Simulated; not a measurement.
# SrGe3Ir: a trial structure relaxed, part 3 of 3

Aim: relax SrGe3Ir from this start, tetragonal perovskite type (P4mm, No. 99), and see where it ends.

DFT PBE, scalar-relativistic, plane waves, PAW. The steps go on from the part before.

## 4. Relaxing cell and atoms

Contents of input.yaml:

```yaml
crystal:
  lattice:
    - [3.8997204199, 0.0, 0.0]
    - [0.0, 3.8997204199, 0.0]
    - [0.0, 0.0, 7.9612654213]
  atoms:
    - { symbol: Sr, position: [0.5, 0.5, 0.6539062992] }
    - { symbol: Ge, position: [0.5, 0.5, 0.031882042] }
    - { symbol: Ge, position: [0.0, 0.5, 0.3260646788] }
    - { symbol: Ge, position: [0.5, 0.0, 0.3260646788] }
    - { symbol: Ir, position: [0.0, 0.0, 0.1220823013] }
basis:
  ecutwfc: 420
kpoints:
  mp_grid: { grid: [10, 10, 6] }
hamiltonian:
  xc: pbe
scf:
  occupations: { method: gaussian, width: 0.1 }
output:
  forces: true
  stress: true
  eigenvalues: true
relax:
  adjacent_minimum: "off"
  f_tol: 0.01
  max_steps: 80
  cell: { stress_tol: 0.05 }
```

Launch:

```console
$ dft run input.yaml --threads 1 --pin off --max-ram 2560MiB --backend cpu --events-out ev --progress --plain --runs-dir out
```

What it wrote:

```text
Warning: RAYON_NUM_THREADS=1 ignored (pool sized by the plan → 1); use --threads N
[... 10 set-up lines as earlier in the session ...]
Crystal: 5 atoms, lattice volume = 121.073 Å³
Basis set: ecut = 420 eV, 2387 PW (Γ), exchange–correlation on 54×54×108 points (8 copies of the dense FFT grid, shifted against one another)
Bands: 42, of which v1, the nominal top of the filled ones, is band 35 counted from 1 (34 counted from 0)
[... 1 set-up line as earlier in the session ...]
Space group: P4mm (ITA 99), of the structure as read, at distance tolerance 4.9e-5 Å
k-points: 84 of 600 (time reversal used)
[... 10 set-up lines as earlier in the session ...]
SCF iter   1: F=—  HF=-28364.473322 eV  |F-HF|=—  |Δ(HF+E_count)|=         —  Δρ=4.51e-3  dr2=3.49e-2  ethr=1.77e-3  ⟨swp⟩=8.8  Hψ=15849  notcnv=0
preconditioner: auto → LDOS  [metal: Δε(μ)=0.021 eV  Ē_g=18.344 eV  σ=0.100 eV  W_gap=0.12  n_scr=38 (ndim 8)  ℏωp=25.9 eV  f_vac=0.054  D(μ)=2.14/eV (n_scr^D=8)  β→1.0]
SCF iter   2: F=—  HF=-28364.480345 eV  |F-HF|=—  |Δ(HF+E_count)|=   7.02e-3  Δρ=2.97e-3  dr2=3.89e-2  ethr=5.06e-5  ⟨swp⟩=2.0  Hψ=5246  notcnv=0  defer=10
SCF iter   3: F=—  HF=-28364.476184 eV  |F-HF|=—  |Δ(HF+E_count)|=   4.16e-3  Δρ=9.75e-4  dr2=3.27e-3  ethr=5.06e-5  ⟨swp⟩=2.0  Hψ=4097  notcnv=0  defer=10
SCF iter   4: F=—  HF=-28364.475796 eV  |F-HF|=—  |Δ(HF+E_count)|=   3.88e-4  Δρ=5.95e-4  dr2=8.36e-4  ethr=4.74e-6  ⟨swp⟩=2.0  Hψ=6188  notcnv=0  defer=10
SCF iter   5: F=—  HF=-28364.475679 eV  |F-HF|=—  |Δ(HF+E_count)|=   1.16e-4  Δρ=2.02e-4  dr2=1.17e-4  ethr=1.21e-6  ⟨swp⟩=2.0  Hψ=4094  notcnv=0  defer=10
SCF iter   6: F=—  HF=-28364.475662 eV  |F-HF|=—  |Δ(HF+E_count)|=   1.71e-5  Δρ=6.69e-5  dr2=9.69e-6  ethr=1.70e-7  ⟨swp⟩=3.0  Hψ=6234  notcnv=0  defer=10
SCF iter   7: F=—  HF=-28364.475621 eV  |F-HF|=—  |Δ(HF+E_count)|=   4.12e-5  Δρ=1.92e-5  dr2=7.22e-7  ethr=1.40e-8  ⟨swp⟩=2.1  Hψ=5744  notcnv=0  defer=5
SCF iter   8: F=—  HF=-28364.475621 eV  |F-HF|=—  |Δ(HF+E_count)|=   1.81e-8  Δρ=6.82e-6  dr2=1.02e-7  ethr=1.05e-9  ⟨swp⟩=2.0  Hψ=5849  notcnv=0  defer=5
SCF iter   9: F=-28364.475621 eV  HF=-28364.475621 eV  |F-HF|=1.43e-9  |Δ(HF+E_count)|=   1.48e-8  Δρ=1.96e-6  dr2=7.68e-9  ethr=1.45e-10  ⟨swp⟩=9.2  Hψ=13147  notcnv=0
SCF 1 converged in 9 iterations: F = -28364.475621 eV  dr2 = 7.68e-9
relax step   1: F+E_penalty+E_count = -28364.47562105 eV  Δ(F+E_penalty+E_count) = +0.000e0 eV  max|allowed force component| = 6.048e-1 eV/Å  Δτ_max = 0.0000 Å  P = -0.178 GPa  Ω = 121.073 Å³  (9 SCF iters, dr2 threshold 1.00e-7 eV, accepted)
Crystal: 5 atoms, lattice volume = 118.925 Å³
Basis set: ecut = 420 eV, 2339 PW (Γ), exchange–correlation on 54×54×108 points (8 copies of the dense FFT grid, shifted against one another)
Initial density: handed on by an earlier stage of this run
Initial wavefunctions: those handed on with the density
iter 1 solved again at ethr=2.64e-5 eV; its pass at ethr=3.10e-3 eV (dr2=1.82e-2 eV) is discarded
SCF iter   1: F=—  HF=-28364.511543 eV  |F-HF|=—  |Δ(HF+E_count)|=         —  Δρ=4.50e-3  dr2=1.77e-2  ethr=2.64e-5  ⟨swp⟩=1.3  Hψ=17041  notcnv=0
preconditioner: auto → LDOS  [metal: Δε(μ)=0.002 eV  Ē_g=18.412 eV  σ=0.100 eV  W_gap=0.01  n_scr=38 (ndim 8)  ℏωp=26.2 eV  f_vac=0.031  D(μ)=2.35/eV (n_scr^D=16)  β→1.0]
SCF iter   2: F=—  HF=-28364.509367 eV  |F-HF|=—  |Δ(HF+E_count)|=   2.18e-3  Δρ=1.44e-3  dr2=3.01e-3  ethr=2.56e-5  ⟨swp⟩=2.0  Hψ=6357  notcnv=0
SCF iter   3: F=—  HF=-28364.508490 eV  |F-HF|=—  |Δ(HF+E_count)|=   8.78e-4  Δρ=4.76e-4  dr2=5.81e-4  ethr=4.36e-6  ⟨swp⟩=2.0  Hψ=6360  notcnv=0
SCF iter   4: F=—  HF=-28364.508388 eV  |F-HF|=—  |Δ(HF+E_count)|=   1.02e-4  Δρ=2.33e-4  dr2=1.46e-4  ethr=8.42e-7  ⟨swp⟩=2.0  Hψ=5998  notcnv=0
SCF iter   5: F=—  HF=-28364.508303 eV  |F-HF|=—  |Δ(HF+E_count)|=   8.53e-5  Δρ=5.90e-5  dr2=1.60e-5  ethr=2.11e-7  ⟨swp⟩=3.0  Hψ=6485  notcnv=0
SCF iter   6: F=—  HF=-28364.508302 eV  |F-HF|=—  |Δ(HF+E_count)|=   1.13e-7  Δρ=2.46e-5  dr2=1.72e-6  ethr=2.31e-8  ⟨swp⟩=2.0  Hψ=4556  notcnv=0
SCF iter   7: F=-28364.508303 eV  HF=-28364.508303 eV  |F-HF|=2.77e-8  |Δ(HF+E_count)|=   1.54e-7  Δρ=9.07e-6  dr2=1.22e-7  ethr=7.25e-10  ⟨swp⟩=6.7  Hψ=14726  notcnv=0
SCF 2 converged in 7 iterations: F = -28364.508303 eV  dr2 = 1.22e-7
relax step   2: F+E_penalty+E_count = -28364.50830253 eV  Δ(F+E_penalty+E_count) = -3.268e-2 eV  max|allowed force component| = 2.018e-1 eV/Å  Δτ_max = 0.0814 Å  P = +0.116 GPa  Ω = 118.925 Å³  energy of the carried Pulay correction = +3.634e-4 eV  (7 SCF iters, dr2 threshold 5.00e-7 eV, accepted)
Crystal: 5 atoms, lattice volume = 118.840 Å³
iter 1 solved again at ethr=4.10e-6 eV; its pass at ethr=3.10e-3 eV (dr2=2.83e-3 eV) is discarded
SCF iter   1: F=—  HF=-28364.512767 eV  |F-HF|=—  |Δ(HF+E_count)|=         —  Δρ=1.04e-3  dr2=3.03e-3  ethr=4.10e-6  ⟨swp⟩=2.6  Hψ=14383  notcnv=0
preconditioner: auto → Kerker (q_TF=auto, 2.492 Å⁻¹)  [metal: Δε(μ)=0.020 eV  Ē_g=18.410 eV  σ=0.100 eV  W_gap=0.11  n_scr=38 (ndim 8)  ℏωp=26.2 eV  f_vac=0.008  D(μ)=2.37/eV (n_scr^D=16)]
SCF iter   2: F=—  HF=-28364.512529 eV  |F-HF|=—  |Δ(HF+E_count)|=   2.38e-4  Δρ=6.02e-4  dr2=1.48e-3  ethr=4.10e-6  ⟨swp⟩=1.0  Hψ=3528  notcnv=0
SCF iter   3: F=—  HF=-28364.512307 eV  |F-HF|=—  |Δ(HF+E_count)|=   2.23e-4  Δρ=1.52e-4  dr2=6.07e-5  ethr=2.14e-6  ⟨swp⟩=2.0  Hψ=4035  notcnv=0
SCF iter   4: F=—  HF=-28364.512247 eV  |F-HF|=—  |Δ(HF+E_count)|=   5.99e-5  Δρ=8.07e-5  dr2=1.28e-5  ethr=8.79e-8  ⟨swp⟩=2.0  Hψ=5804  notcnv=0
SCF iter   5: F=—  HF=-28364.512244 eV  |F-HF|=—  |Δ(HF+E_count)|=   2.38e-6  Δρ=2.72e-5  dr2=2.59e-6  ethr=1.85e-8  ⟨swp⟩=2.0  Hψ=5587  notcnv=0
SCF iter   6: F=-28364.512244 eV  HF=-28364.512244 eV  |F-HF|=5.53e-8  |Δ(HF+E_count)|=   7.75e-8  Δρ=1.06e-5  dr2=3.39e-7  ethr=7.25e-10  ⟨swp⟩=4.9  Hψ=14992  notcnv=0
SCF 3 converged in 6 iterations: F = -28364.512244 eV  dr2 = 3.39e-7
relax step   3: F+E_penalty+E_count = -28364.51224412 eV  Δ(F+E_penalty+E_count) = -3.942e-3 eV  max|allowed force component| = 2.754e-2 eV/Å  Δτ_max = 0.0216 Å  P = -0.201 GPa  Ω = 118.840 Å³  energy of the carried Pulay correction = +3.780e-4 eV  (6 SCF iters, dr2 threshold 5.00e-7 eV, accepted)
Crystal: 5 atoms, lattice volume = 118.366 Å³
Basis set: ecut = 420 eV, 2331 PW (Γ), exchange–correlation on 54×54×108 points (8 copies of the dense FFT grid, shifted against one another)
iter 1 solved again at ethr=2.14e-6 eV; its pass at ethr=3.10e-3 eV (dr2=1.48e-3 eV) is discarded
SCF iter   1: F=—  HF=-28364.512996 eV  |F-HF|=—  |Δ(HF+E_count)|=         —  Δρ=5.05e-4  dr2=1.55e-3  ethr=2.14e-6  ⟨swp⟩=2.9  Hψ=14461  notcnv=0
preconditioner: auto → Kerker (q_TF=auto, 2.494 Å⁻¹)  [metal: Δε(μ)=0.026 eV  Ē_g=18.424 eV  σ=0.100 eV  W_gap=0.15  n_scr=38 (ndim 8)  ℏωp=26.2 eV  f_vac=0.007  D(μ)=2.34/eV (n_scr^D=16)]
SCF iter   2: F=—  HF=-28364.512885 eV  |F-HF|=—  |Δ(HF+E_count)|=   1.11e-4  Δρ=2.82e-4  dr2=6.66e-4  ethr=2.14e-6  ⟨swp⟩=1.0  Hψ=3528  notcnv=0
SCF iter   3: F=—  HF=-28364.512793 eV  |F-HF|=—  |Δ(HF+E_count)|=   9.25e-5  Δρ=7.53e-5  dr2=3.78e-5  ethr=9.65e-7  ⟨swp⟩=1.9  Hψ=3710  notcnv=0
SCF iter   4: F=—  HF=-28364.512735 eV  |F-HF|=—  |Δ(HF+E_count)|=   5.76e-5  Δρ=3.64e-5  dr2=3.04e-6  ethr=5.48e-8  ⟨swp⟩=2.1  Hψ=6013  notcnv=0
SCF iter   5: F=—  HF=-28364.512734 eV  |F-HF|=—  |Δ(HF+E_count)|=   1.43e-6  Δρ=1.76e-5  dr2=1.01e-6  ethr=4.40e-9  ⟨swp⟩=2.0  Hψ=5627  notcnv=0
SCF iter   6: F=—  HF=-28364.512734 eV  |F-HF|=—  |Δ(HF+E_count)|=   7.30e-8  Δρ=6.13e-6  dr2=1.62e-7  ethr=1.46e-9  ⟨swp⟩=2.5  Hψ=5035  notcnv=0
SCF iter   7: F=-28364.512734 eV  HF=-28364.512734 eV  |F-HF|=2.86e-9  |Δ(HF+E_count)|=   7.47e-9  Δρ=2.16e-6  dr2=1.39e-8  ethr=1.49e-10  ⟨swp⟩=5.9  Hψ=12888  notcnv=0
SCF 4 converged in 7 iterations: F = -28364.512734 eV  dr2 = 1.39e-8
relax step   4: F+E_penalty+E_count = -28364.51273379 eV  Δ(F+E_penalty+E_count) = -4.897e-4 eV  max|allowed force component| = 4.785e-3 eV/Å  Δτ_max = 0.0057 Å  P = -0.022 GPa  Ω = 118.366 Å³  energy of the carried Pulay correction = +4.591e-4 eV  (7 SCF iters, dr2 threshold 1.03e-7 eV, accepted)
Initial wavefunctions: pseudopotential atomic-orbital guess (no wavefunctions were taken with the density)
iter 1 solved again at ethr=9.65e-6 eV; its pass at ethr=3.10e-3 eV (dr2=6.66e-3 eV) is discarded
SCF iter   1: F=—  HF=-28364.512278 eV  |F-HF|=—  |Δ(HF+E_count)|=         —  Δρ=3.28e-5  dr2=4.35e-7  ethr=9.65e-6  ⟨swp⟩=2.8  Hψ=21059  notcnv=0
eigensolver tolerance schedule: the retry pair's looser diagonalisation over-reported the residual by 15290.33 of it (diagonalisation noise at an unbounded share of the residual, at the tolerance the schedule requests for it); recorded, not acted on — ethr = c·dr2/N_el stays at c = 1.0e-1
preconditioner: auto → Kerker (q_TF=auto, 2.494 Å⁻¹)  [metal: Δε(μ)=0.026 eV  Ē_g=18.432 eV  σ=0.100 eV  W_gap=0.14  n_scr=38 (ndim 8)  ℏωp=26.2 eV  f_vac=0.009  D(μ)=2.36/eV (n_scr^D=16)]
SCF iter   2: F=—  HF=-28364.512262 eV  |F-HF|=—  |Δ(HF+E_count)|=   1.66e-5  Δρ=1.96e-5  dr2=1.63e-7  ethr=6.31e-10  ⟨swp⟩=4.0  Hψ=10261  notcnv=0
SCF iter   3: F=—  HF=-28364.512262 eV  |F-HF|=—  |Δ(HF+E_count)|=   1.22e-8  Δρ=1.01e-5  dr2=5.03e-8  ethr=2.36e-10  ⟨swp⟩=2.0  Hψ=6440  notcnv=0
SCF iter   4: F=—  HF=-28364.512262 eV  |F-HF|=—  |Δ(HF+E_count)|=  1.71e-10  Δρ=1.50e-6  dr2=3.72e-9  ethr=7.28e-11  ⟨swp⟩=2.0  Hψ=6424  notcnv=0
SCF iter   5: F=—  HF=-28364.512262 eV  |F-HF|=—  |Δ(HF+E_count)|=  6.15e-10  Δρ=5.72e-7  dr2=1.59e-9  ethr=5.40e-12  ⟨swp⟩=2.0  Hψ=4752  notcnv=0
SCF iter   6: F=—  HF=-28364.512262 eV  |F-HF|=—  |Δ(HF+E_count)|=  2.91e-11  Δρ=2.76e-7  dr2=3.14e-10  ethr=2.31e-12  ⟨swp⟩=2.8  Hψ=6036  notcnv=0
SCF iter   7: F=—  HF=-28364.512262 eV  |F-HF|=—  |Δ(HF+E_count)|=    0.00e0  Δρ=1.61e-7  dr2=5.14e-11  ethr=1.00e-12  ⟨swp⟩=2.0  Hψ=4786  notcnv=0
SCF iter   8: F=-28364.512262 eV  HF=-28364.512262 eV  |F-HF|=7.28e-12  |Δ(HF+E_count)|=  3.64e-11  Δρ=4.49e-8  dr2=4.54e-12  ethr=1.00e-12  ⟨swp⟩=4.5  Hψ=11014  notcnv=0
SCF 5 converged in 8 iterations: F = -28364.512262 eV  dr2 = 4.54e-12
relax step   5: F+E_penalty+E_count = -28364.51226190 eV  Δ(F+E_penalty+E_count) = +4.719e-4 eV  max|allowed force component| = 4.910e-3 eV/Å  Δτ_max = 0.0000 Å  P = -0.020 GPa  Ω = 118.366 Å³  stress off target by 3.36e-2 GPa  SCF on the basis re-selected at this cell (its energy is not comparable with the rows above)  (8 SCF iters)
basis re-selected at this cell: Δ(F+E_penalty+E_count) = +4.719e-4 eV, ΔP = +0.002 GPa vs the last step (what re-selecting the basis moved, of the pressure what is left beyond the Pulay correction that the steps carried, after the strain that the cell walked since its last selection, with what the two solves' SCF thresholds leave and, on support functions, any second-order correction that the steps lacked; it is no measure of the basis error at this ecutwfc). This SCF's stress stands 3.36e-2 GPa from its target on what of the cell is left free (relax.cell.stress_tol is 5.00e-2 GPa) and its largest allowed force component is 4.91e-3 eV/Å (relax.f_tol is 1.00e-2 eV/Å): within both
SCF converged after 8 iterations
Free energy (F): -28364.512262 eV
Harris-Foulkes:  -28364.512262 eV  (|F-HF|=7.28e-12)
Internal energy: -28364.500455 eV  (E = F + TS)
E sigma→0 (E₀):  -28364.506359 eV
Entropy (-TS):   -0.011807 eV (-2.361 meV/atom)
Fermi energy:    10.627267 eV
--- Per-component energies (eV) ---
  E_band       = -766.010003
  E_kinetic    = 1202.606179
  E_local      = -12847.283833  (includes V_loc(G=0)·N_el)
  E_nonlocal   = 1527.291260
  E_hartree    = 5605.421939
  E_xc         = -667.632500
  E_vxc        = -655.360852  (∫ρ·V_xc dr)
  E_paw        = -17974.020123  (= ΣΔE_a)
  E_vpaw       = -1204.107661  (= ΣTr[D̂ρ^β])
  E_aug_tail   = 0.001116  (compensation charges beyond the density's cutoff)
  E_ewald      = -5210.884492
  E_smearing   = -0.011807  (= −TS)
  E_closure    = -0.000000  (closes the sum)
  Σ components = -28364.512262   (vs F -28364.512262, Δ=0.00e0)
--- Forces (eV/Å), atoms counted from 1 ---
  atom   1  Sr     0.00000000     0.00000000    -0.00269398
  atom   2  Ge    -0.00000000     0.00000000     0.00455662
  atom   3  Ge     0.00000000     0.00000000     0.00152449
  atom   4  Ge     0.00000000     0.00000000     0.00152449
  atom   5  Ir     0.00000000     0.00000000    -0.00490957
  max |Σ_I F_I| component: 2.05e-6 eV/Å
--- Stress (GPa, compression-positive) ---
       -0.033575       0.000000      -0.000000
        0.000000      -0.033575       0.000000
       -0.000000       0.000000       0.006449
  P = ⅓ Tr σ = -0.0202 GPa (-0.202 kbar)
--- Band table (eV; the first three rows and the last of 84) ---
  k-point 0: bands = ["-81.2350", "-38.1809", "-38.1809", "-38.1318", "-25.4608", "-14.2752", "-14.2053", "-14.1293", "-14.1293", "-14.1185", "-14.0961", "-14.0625", "-14.0625", "-14.0588", "-14.0351", "-14.0313", "-14.0313", "-14.0232", "-13.9873", "-13.9839", "-7.4983", "-7.4169", "-7.4169", "-2.0837", "1.8487", "4.9556", "6.2056", "6.5797", "6.5797", "8.2826", "8.3181", "8.7446", "9.4487", "9.4487", "10.1171", "11.9747", "12.2352", "12.2352", "12.2704", "13.3741", "15.2075", "15.7981"]
  k-point 1: bands = ["-81.2350", "-38.1809", "-38.1809", "-38.1318", "-25.4608", "-14.2752", "-14.2053", "-14.1293", "-14.1293", "-14.1184", "-14.0962", "-14.0625", "-14.0625", "-14.0588", "-14.0350", "-14.0313", "-14.0313", "-14.0232", "-13.9873", "-13.9839", "-7.4991", "-7.4169", "-7.4169", "-2.0677", "1.7832", "4.9566", "6.3693", "6.5811", "6.5811", "8.2005", "8.3181", "8.7308", "9.4253", "9.4253", "10.1130", "12.0227", "12.1473", "12.3311", "12.3311", "13.5769", "14.9022", "15.6161"]
  k-point 2: bands = ["-81.2350", "-38.1809", "-38.1809", "-38.1318", "-25.4608", "-14.2752", "-14.2055", "-14.1292", "-14.1292", "-14.1180", "-14.0964", "-14.0625", "-14.0625", "-14.0588", "-14.0350", "-14.0313", "-14.0313", "-14.0232", "-13.9873", "-13.9839", "-7.5007", "-7.4168", "-7.4168", "-2.0350", "1.6577", "4.9587", "6.5838", "6.5838", "6.7631", "7.9532", "8.3181", "8.7037", "9.3807", "9.3807", "10.1321", "12.0230", "12.1217", "12.5437", "12.5437", "13.4202", "15.1591", "15.2436"]
  k-point 83: bands = ["-81.2349", "-38.1868", "-38.1868", "-38.1307", "-25.4269", "-14.1865", "-14.1865", "-14.1383", "-14.1199", "-14.1199", "-14.1159", "-14.0868", "-14.0785", "-14.0785", "-14.0482", "-14.0340", "-14.0235", "-13.9987", "-13.9987", "-13.9983", "-7.6585", "-7.6585", "-7.4099", "1.7363", "1.9543", "1.9543", "4.5190", "5.8311", "7.4080", "7.4080", "8.1920", "8.1920", "8.8451", "8.9457", "9.7270", "9.9048", "12.4454", "12.8551", "12.8551", "12.8554", "15.0270", "15.0270"]
--- Relaxed structure (4 steps of the walk, 4 accepted, 1 SCFs on fresh bases) ---
  F+E_penalty+E_count = -28364.51226190 eV   max|allowed force component| = 4.910e-3 eV/Å   (the final SCF, on the basis selected at the relaxed cell)
  cell:  # Å, volume = 118.3656 Å³
    - [3.882353595330001, 0.0, -3.643640470007406e-33]
    - [0.0, 3.882353595330001, 0.0]
    - [-7.438479110834077e-33, 0.0, 7.852996392111246]
  atoms:
    - { symbol: Sr, position: [0.5000000000000001, 0.5000000000000001, 0.6561151616782354] }
    - { symbol: Ge, position: [0.5000000000000001, 0.5000000000000001, 0.0390012646771585] }
    - { symbol: Ge, position: [7.901817513109295e-35, 0.5000000000000001, 0.32681909520981633] }
    - { symbol: Ge, position: [0.5000000000000001, 0.0, 0.32681909520981633] }
    - { symbol: Ir, position: [8.074669771208568e-34, 0.0, 0.11124538332497326] }
```

It took 4 min on 1 thread of Arm Neoverse V1, shared host; peak memory 0.58 GiB.

The steps of the relaxation:

| step | energy from step 1 (eV/cell) | largest force component (eV/Å) | pressure (GPa) | volume (Å³) |
| --- | --- | --- | --- | --- |
| 1 | 0.0000 | 0.6048 | -0.18 | 121.07 |
| 2 | -0.0327 | 0.2018 | 0.12 | 118.93 |
| 3 | -0.0366 | 0.0275 | -0.20 | 118.84 |
| 4 | -0.0371 | 0.0048 | -0.02 | 118.37 |
| 5 | -0.0366 | 0.0049 | -0.02 | 118.37 |

Step 1 is the start. Step 5 repeats the geometry before it on a plane-wave basis chosen anew for that cell, so its energy need not be comparable with the rows above.

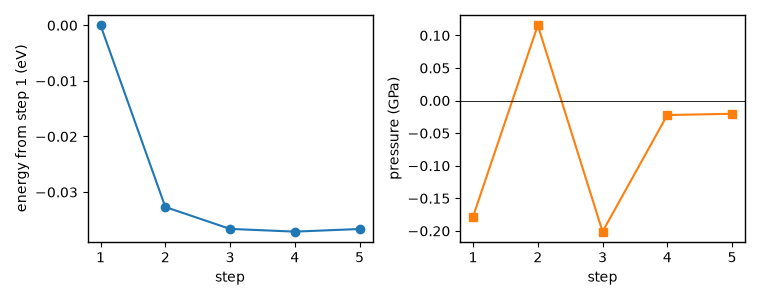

Energy and pressure along the relaxation.

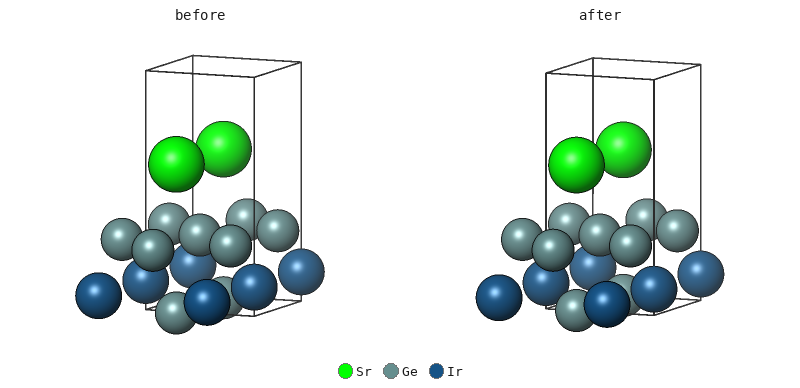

Before and after, at one scale.

|  | before | after | change |
| --- | --- | --- | --- |
| a (Å) | 3.900 | 3.882 | -0.4 % |
| b (Å) | 3.900 | 3.882 | -0.4 % |
| c (Å) | 7.961 | 7.853 | -1.4 % |
| volume (Å³/atom) | 24.21 | 23.67 | -2.2 % |
| shortest distance (Å) | 2.538 | 2.576 | +1.5 % |
| space group (0.01 Å) | P4mm | P4mm | same |

Forces and stress were held to the start's 8 operations: a distortion of lower symmetry was not tested.

## 5. Variant: hubbard.sites [{species: Ir, l: d, u_eff: 2.0}], hubbard.double_counting amf, dr2_threshold 1.0e-08

Contents of input.yaml:

```yaml
crystal:
  lattice:
    - [3.8823535953, 0.0, 0.0]
    - [0.0, 3.8823535953, 0.0]
    - [0.0, 0.0, 7.8529963921]
  atoms:
    - { symbol: Sr, position: [0.5, 0.5, 0.6561151617] }
    - { symbol: Ge, position: [0.5, 0.5, 0.0390012647] }
    - { symbol: Ge, position: [0.0, 0.5, 0.3268190952] }
    - { symbol: Ge, position: [0.5, 0.0, 0.3268190952] }
    - { symbol: Ir, position: [0.0, 0.0, 0.1112453833] }
basis:
  ecutwfc: 420
kpoints:
  mp_grid: { grid: [10, 10, 6] }
hamiltonian:
  xc: pbe
  hubbard: { sites: [{ species: Ir, l: d, u_eff: 2.0 }], double_counting: amf }
scf:
  occupations: { method: gaussian, width: 0.1 }
  convergence: { dr2_threshold: 1.0e-08 }
output:
  forces: true
  eigenvalues: true
  stress: true
```

Launch:

```console
$ dft run input.yaml --threads 1 --pin off --max-ram 2560MiB --backend cpu --events-out ev --progress --plain --runs-dir out
```

What it wrote, shortened:

```text
Warning: output.stress: scf.convergence.dr2_threshold = 1e-8 eV is looser than the 5e-10 eV advised for a printed stress (1e-10 eV for each atom of the cell: 5). What an SCF threshold leaves in a stress goes as its square root, and in the free energy as the threshold itself, and one [...]
Warning: RAYON_NUM_THREADS=1 ignored (pool sized by the plan → 1); use --threads N
[...]
--- Forces (eV/Å), atoms counted from 1 ---
  atom   1  Sr    -0.00000000     0.00000000    -0.00343117
  atom   2  Ge     0.00000000     0.00000000    -0.00367473
  atom   3  Ge    -0.00000000     0.00000000     0.01124089
  atom   4  Ge     0.00000000     0.00000000     0.01124089
  atom   5  Ir     0.00000000     0.00000000    -0.01542517
[...]
--- Stress (GPa, compression-positive) ---
       -0.057669       0.000000       0.000000
        0.000000      -0.057669       0.000000
        0.000000       0.000000       0.043543
  P = ⅓ Tr σ = -0.0239 GPa (-0.239 kbar)
--- Band table (eV; the first three rows and the last of 84) ---
[...]
Occupation matrices written to <dir>
```

It took 64 s on 1 thread of Arm Neoverse V1, shared host; peak memory 0.73 GiB.

```
    run     ending                                                   energy change  pressure (GPa)  gap (eV)  force (eV/Å)  cycles   time
 step 4  converged                                                               0             0.0      0.00          0.00       -  4 min
variant  converged  -4.7 meV/atom (Hubbard term changed: no physical gain or loss)             0.0      0.00          0.02      14   64 s
```

Changing the Hubbard U, double counting of the Hubbard term and convergence setting moves the energy by -4.7 meV/atom. The U term adds an energy of its own, so the shift says nothing about which run is better.

## 6. Results

What follows sums up all 3 parts. Changes of volume or cell count from the first structure of part 1.

Formation energies count from the elements, computed with the same settings in runs not shown here.

```
                          quantity                                                                      value
                              cell  a = 3.882 Å, b = 3.882 Å, c = 7.853 Å, α = 90.00°, β = 90.00°, γ = 90.00°
                       space group                                                              P4mm (No. 99)
                            volume                                                              23.67 Å³/atom
                   gap on the mesh                                                               none (metal)
formation energy from the elements                                                             -0.006 eV/atom
```

**Reading.** The space group stayed P4mm, and from the first guess the volume went from 18.82 to 23.67 Å³/atom. Its formation energy is near zero. Spin-orbit coupling is left out for Ir.
